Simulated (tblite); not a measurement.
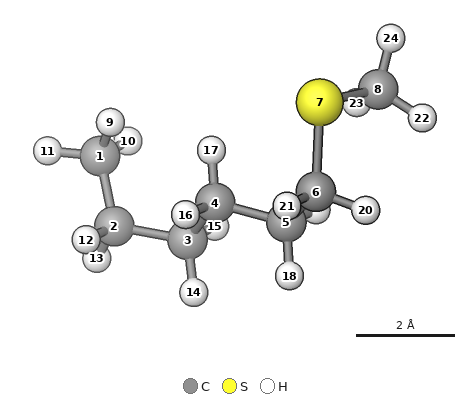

**Figure 1.** The starting structure (ball-and-stick view, seen at a tilt; atoms are numbered from 1 in the order of the input). Bond lengths as drawn: C–C 1.51 to 1.54 Å, C–H 1.08 to 1.12 Å and C–S 1.80 to 1.83 Å.

# Geometry relaxation of C₇H₁₆S (part 1 of 2)

The run: geometry relaxation of C₇H₁₆S, SMILES CCCCCCSC. Method and program: GFN2-xTB geometry optimisation, gas phase (tblite 0.8.0).

What the program printed:
```
step      E/eV     max force
  0    -718.16475    0.859
  1    -718.20100    0.219
  2    -718.20682    0.177
  3    -718.21374    0.137
  4    -718.21578    0.118
  5    -718.21792    0.097
  6    -718.21923    0.105
  7    -718.22022    0.107
  8    -718.22087    0.086
  9    -718.22140    0.064
 10    -718.22186    0.066
 11    -718.22229    0.076
 12    -718.22273    0.071
 13    -718.22326    0.052
 14    -718.22384    0.054
 15    -718.22438    0.057
 16    -718.22479    0.056
 17    -718.22510    0.037
 18    -718.22510    0.037
 19    -718.22523    0.032
 20    -718.22552    0.024
 21    -718.22560    0.026
 22    -718.22580    0.025
 23    -718.22592    0.028
 24    -718.22608    0.024
 25    -718.22626    0.034
 26    -718.22649    0.034
 27    -718.22672    0.030
 28    -718.22693    0.032
 29    -718.22711    0.035
 30    -718.22728    0.032
 31    -718.22742    0.028
 32    -718.22754    0.024
 33    -718.22767    0.032
 34    -718.22783    0.034
 35    -718.22801    0.030
 36    -718.22819    0.030
 37    -718.22833    0.026
 38    -718.22844    0.026
 39    -718.22854    0.021
 40    -718.22865    0.030
 41    -718.22877    0.032
 42    -718.22890    0.032
 43    -718.22899    0.021
 44    -718.22906    0.018
 45    -718.22911    0.019
 46    -718.22915    0.025
 47    -718.22920    0.022
 48    -718.22923    0.011
 49    -718.22926    0.012
 50    -718.22929    0.021
 51    -718.22934    0.027
 52    -718.22940    0.023
 53    -718.22946    0.018
 54    -718.22952    0.017
 55    -718.22960    0.025
 56    -718.22968    0.030
 57    -718.22976    0.020
 58    -718.22981    0.017
 59    -718.22987    0.018
 60    -718.22993    0.025
 61    -718.23001    0.026
 62    -718.23007    0.015
 63    -718.23011    0.012
 64    -718.23013    0.013
 65    -718.23016    0.018
 66    -718.23020    0.015
 67    -718.23024    0.009
 68    -718.23026    0.009
 69    -718.23027    0.010
 70    -718.23029    0.011
 71    -718.23031    0.008
 72    -718.23033    0.009
 73    -718.23034    0.009
 74    -718.23036    0.010
 75    -718.23038    0.010
 76    -718.23040    0.012
 77    -718.23043    0.014
 78    -718.23047    0.013
 79    -718.23051    0.014
 80    -718.23054    0.011
 81    -718.23057    0.009
 82    -718.23059    0.009
 83    -718.23061    0.011
 84    -718.23063    0.010
 85    -718.23065    0.007
 86    -718.23066    0.007
 87    -718.23067    0.007
 88    -718.23069    0.009
 89    -718.23070    0.008
 90    -718.23072    0.007
 91    -718.23072    0.005
 92    -718.23073    0.006
 93    -718.23074    0.007
 94    -718.23075    0.008
 95    -718.23076    0.007
 96    -718.23077    0.006
 97    -718.23078    0.006
 98    -718.23079    0.005
 99    -718.23080    0.005
100    -718.23080    0.005
101    -718.23081    0.004
102    -718.23081    0.004
```

Trajectory as extended XYZ (Å, eV, eV/Å), 12 frames, from step=0 to step=102:
```
24
Properties=species:S:1:pos:R:3:forces:R:3 step=0 energy=-718.16475
C    -3.0214    0.9172   -0.2975   -0.5750   0.5000   0.1910
C    -2.7693   -0.5706   -0.2226    0.3370  -0.4660   0.6060
C    -1.3478   -0.9761   -0.6602   -0.4630   0.1520  -0.2780
C    -0.2531   -0.4257    0.2412    0.0620  -0.3200   0.7950
C     1.1229   -0.9475   -0.1807   -0.0860  -0.0740  -0.3300
C     2.2589   -0.5357    0.7433    0.1440  -0.3920   0.1830
S     2.5442    1.2656    0.8825   -0.1090  -0.1980   0.1540
C     3.0995    1.6234   -0.7960    0.0180  -0.1700  -0.4610
H    -2.4077    1.4748    0.4146   -0.0850  -0.1360  -0.1540
H    -2.8338    1.2982   -1.2992    0.0720  -0.0180   0.0040
H    -4.0809    1.1271   -0.0601    0.4810  -0.0660  -0.0740
H    -2.9431   -0.9230    0.8146    0.1560   0.1860  -0.3750
H    -3.4965   -1.0920   -0.8394   -0.0370  -0.0620  -0.2170
H    -1.2979   -2.0688   -0.6877    0.0620   0.0520   0.0620
H    -1.1919   -0.6189   -1.6890    0.0170  -0.0540   0.1860
H    -0.4499   -0.7426    1.2955    0.1210   0.1760  -0.6510
H    -0.2630    0.6643    0.2317    0.0820  -0.0280  -0.0600
H     1.0960   -2.0483   -0.2162    0.0160   0.2150   0.1060
H     1.3332   -0.6195   -1.2083   -0.0140   0.0300   0.1710
H     3.2037   -1.0016    0.4250   -0.1770   0.2150  -0.0350
H     2.0563   -0.9042    1.7589    0.0080   0.3350  -0.1640
H     3.9188    0.9642   -1.0813   -0.0520  -0.0200   0.1130
H     2.2748    1.5125   -1.4951   -0.0640  -0.0910   0.0030
H     3.4364    2.6466   -0.8499    0.0890   0.2350   0.2230
24
Properties=species:S:1:pos:R:3:forces:R:3 step=9 energy=-718.22140
C    -3.0321    0.9234   -0.2941    0.0220  -0.0170  -0.0030
C    -2.7647   -0.5756   -0.2122    0.0020   0.0180  -0.0050
C    -1.3559   -0.9683   -0.6594    0.0060   0.0120   0.0100
C    -0.2489   -0.4347    0.2504   -0.0010  -0.0100  -0.0300
C     1.1180   -0.9570   -0.1880   -0.0070   0.0080   0.0030
C     2.2538   -0.5471    0.7389   -0.0250   0.0010  -0.0050
S     2.5227    1.2525    0.8704   -0.0580  -0.0270   0.0010
C     3.0931    1.6159   -0.8126   -0.0030   0.0110   0.0010
H    -2.4089    1.4693    0.4090    0.0040   0.0050  -0.0040
H    -2.8273    1.2916   -1.2975   -0.0060   0.0010   0.0100
H    -4.0731    1.1331   -0.0572    0.0130   0.0000  -0.0050
H    -2.9245   -0.9156    0.8134   -0.0020  -0.0040  -0.0010
H    -3.4836   -1.0959   -0.8510    0.0060   0.0000   0.0270
H    -1.2940   -2.0607   -0.6787    0.0070   0.0280  -0.0190
H    -1.1921   -0.6100   -1.6796    0.0070  -0.0070   0.0230
H    -0.4429   -0.7490    1.2787    0.0070   0.0130  -0.0040
H    -0.2392    0.6562    0.2272    0.0150  -0.0290   0.0280
H     1.0944   -2.0512   -0.2133    0.0090   0.0230  -0.0180
H     1.3298   -0.6085   -1.2021   -0.0080  -0.0360   0.0040
H     3.1955   -0.9906    0.4102    0.0050   0.0110   0.0240
H     2.0498   -0.8613    1.7619   -0.0030  -0.0180   0.0050
H     3.9150    0.9552   -1.0723    0.0080  -0.0200   0.0120
H     2.2704    1.5026   -1.5113    0.0000   0.0120  -0.0380
H     3.4329    2.6454   -0.8067    0.0040   0.0250  -0.0130
24
Properties=species:S:1:pos:R:3:forces:R:3 step=18 energy=-718.22510
C    -3.0260    0.9252   -0.2930    0.0040  -0.0120   0.0000
C    -2.7601   -0.5734   -0.2067    0.0060   0.0100  -0.0100
C    -1.3529   -0.9625   -0.6587    0.0060  -0.0030  -0.0020
C    -0.2439   -0.4398    0.2519    0.0020  -0.0190  -0.0150
C     1.1174   -0.9690   -0.1936    0.0040  -0.0020   0.0150
C     2.2432   -0.5499    0.7392    0.0050   0.0250  -0.0170
S     2.4706    1.2566    0.8526   -0.0120   0.0030   0.0340
C     3.0842    1.6181   -0.8168   -0.0040  -0.0020   0.0110
H    -2.4001    1.4734    0.4063   -0.0030  -0.0030  -0.0070
H    -2.8241    1.2909   -1.2981   -0.0010  -0.0080   0.0110
H    -4.0664    1.1360   -0.0557    0.0030   0.0100   0.0070
H    -2.9168   -0.9131    0.8200    0.0100   0.0150  -0.0070
H    -3.4800   -1.0985   -0.8403   -0.0050   0.0150   0.0110
H    -1.2891   -2.0541   -0.6887   -0.0050   0.0030  -0.0070
H    -1.1869   -0.5978   -1.6759   -0.0140   0.0100   0.0100
H    -0.4368   -0.7545    1.2803    0.0030  -0.0230  -0.0080
H    -0.2208    0.6511    0.2406   -0.0150  -0.0290  -0.0170
H     1.0960   -2.0625   -0.2228   -0.0100   0.0010   0.0140
H     1.3273   -0.6222   -1.2092    0.0050  -0.0090   0.0310
H     3.1955   -0.9782    0.4227    0.0140   0.0080   0.0010
H     2.0373   -0.8637    1.7631   -0.0100   0.0110  -0.0310
H     3.9072    0.9497   -1.0516    0.0180  -0.0040   0.0000
H     2.2829    1.5122   -1.5415   -0.0090   0.0000  -0.0140
H     3.4306    2.6458   -0.8000    0.0070   0.0030  -0.0110
24
Properties=species:S:1:pos:R:3:forces:R:3 step=27 energy=-718.22672
C    -3.0223    0.9282   -0.2918    0.0010  -0.0080   0.0040
C    -2.7597   -0.5709   -0.2045    0.0100  -0.0020  -0.0050
C    -1.3565   -0.9672   -0.6651    0.0030   0.0060   0.0010
C    -0.2460   -0.4523    0.2476    0.0030  -0.0030  -0.0020
C     1.1200   -0.9732   -0.1933   -0.0020  -0.0040   0.0180
C     2.2433   -0.5419    0.7382   -0.0020   0.0120  -0.0040
S     2.4642    1.2650    0.8537   -0.0210   0.0140   0.0090
C     3.0854    1.6208   -0.8147   -0.0050  -0.0070   0.0020
H    -2.3936    1.4764    0.4051    0.0030   0.0000  -0.0150
H    -2.8247    1.2908   -1.2988    0.0020   0.0010   0.0150
H    -4.0614    1.1410   -0.0497    0.0080   0.0070   0.0020
H    -2.9091   -0.9060    0.8249   -0.0020   0.0010  -0.0180
H    -3.4866   -1.0921   -0.8329   -0.0020  -0.0020   0.0210
H    -1.2984   -2.0588   -0.7052   -0.0050   0.0120  -0.0050
H    -1.1929   -0.5914   -1.6783   -0.0050  -0.0070  -0.0060
H    -0.4381   -0.7754    1.2740   -0.0030   0.0080  -0.0170
H    -0.2314    0.6384    0.2370    0.0140  -0.0120   0.0230
H     1.1016   -2.0670   -0.2080    0.0150   0.0020  -0.0220
H     1.3312   -0.6328   -1.2104   -0.0090  -0.0210   0.0190
H     3.2007   -0.9616    0.4231   -0.0200  -0.0070   0.0100
H     2.0354   -0.8575    1.7610    0.0110   0.0110  -0.0190
H     3.9091    0.9494   -1.0417   -0.0010   0.0100  -0.0030
H     2.2844    1.5092   -1.5398    0.0160   0.0050  -0.0110
H     3.4337    2.6486   -0.8064   -0.0090  -0.0170   0.0040
24
Properties=species:S:1:pos:R:3:forces:R:3 step=37 energy=-718.22833
C    -3.0145    0.9332   -0.2895    0.0040  -0.0070   0.0030
C    -2.7585   -0.5671   -0.2027    0.0100  -0.0020   0.0030
C    -1.3610   -0.9679   -0.6770    0.0060  -0.0040   0.0090
C    -0.2486   -0.4714    0.2444    0.0040   0.0010  -0.0020
C     1.1215   -0.9855   -0.1911   -0.0020  -0.0010   0.0040
C     2.2373   -0.5309    0.7387   -0.0070  -0.0010   0.0010
S     2.4323    1.2789    0.8443   -0.0010   0.0050  -0.0250
C     3.0828    1.6238   -0.8155    0.0000   0.0010   0.0010
H    -2.3742    1.4794    0.3980    0.0040  -0.0030  -0.0060
H    -2.8245    1.2930   -1.2988   -0.0100   0.0000   0.0070
H    -4.0491    1.1539   -0.0356    0.0090   0.0020  -0.0030
H    -2.8947   -0.8999    0.8290   -0.0090   0.0050  -0.0030
H    -3.4974   -1.0885   -0.8169    0.0110   0.0100  -0.0020
H    -1.3100   -2.0591   -0.7278   -0.0010  -0.0020  -0.0070
H    -1.2009   -0.5844   -1.6882    0.0120   0.0050   0.0200
H    -0.4503   -0.8060    1.2653    0.0110  -0.0010  -0.0140
H    -0.2253    0.6190    0.2514   -0.0130  -0.0020   0.0050
H     1.1206   -2.0795   -0.1993   -0.0140   0.0020  -0.0080
H     1.3307   -0.6508   -1.2102   -0.0060  -0.0050   0.0080
H     3.1996   -0.9412    0.4268   -0.0070   0.0020   0.0160
H     2.0340   -0.8398    1.7639   -0.0020  -0.0150  -0.0040
H     3.9120    0.9526   -1.0233   -0.0090   0.0110   0.0030
H     2.2959    1.5064   -1.5555    0.0190   0.0050   0.0000
H     3.4305    2.6516   -0.8064   -0.0110  -0.0050  -0.0070
24
Properties=species:S:1:pos:R:3:forces:R:3 step=46 energy=-718.22915
C    -3.0072    0.9357   -0.2879    0.0000  -0.0030  -0.0010
C    -2.7557   -0.5651   -0.2014    0.0000  -0.0020  -0.0040
C    -1.3605   -0.9691   -0.6786    0.0000  -0.0010   0.0030
C    -0.2491   -0.4822    0.2472    0.0010  -0.0010   0.0000
C     1.1206   -0.9930   -0.1906    0.0000  -0.0010   0.0000
C     2.2311   -0.5285    0.7400    0.0000   0.0010  -0.0030
S     2.4064    1.2850    0.8318    0.0140   0.0000  -0.0210
C     3.0806    1.6270   -0.8200   -0.0010  -0.0010   0.0040
H    -2.3575    1.4803    0.3920   -0.0010   0.0010  -0.0050
H    -2.8275    1.2936   -1.2996    0.0000   0.0010   0.0020
H    -4.0384    1.1606   -0.0243    0.0040   0.0020   0.0050
H    -2.8922   -0.8964    0.8307   -0.0020  -0.0030  -0.0070
H    -3.4965   -1.0837   -0.8150   -0.0040   0.0030  -0.0050
H    -1.3132   -2.0599   -0.7405   -0.0020   0.0010   0.0010
H    -1.1960   -0.5755   -1.6850   -0.0010  -0.0020   0.0070
H    -0.4504   -0.8255    1.2650    0.0030   0.0000  -0.0020
H    -0.2274    0.6081    0.2627   -0.0020  -0.0010   0.0080
H     1.1203   -2.0868   -0.1990    0.0050   0.0010   0.0030
H     1.3283   -0.6588   -1.2101   -0.0040   0.0030   0.0040
H     3.1987   -0.9315    0.4367   -0.0010   0.0000  -0.0040
H     2.0263   -0.8357    1.7654   -0.0050   0.0060  -0.0010
H     3.9159    0.9590   -1.0122   -0.0050   0.0090   0.0040
H     2.3083    1.5058   -1.5745    0.0050  -0.0070   0.0120
H     3.4232    2.6564   -0.8085   -0.0050  -0.0050   0.0000
```

Run time: the GFN2-xTB geometry optimisation behind this (24 atoms in its input) needed 0.8 s of wall time on one thread of Arm Neoverse V1. The host was shared with other jobs, which can slow a run.
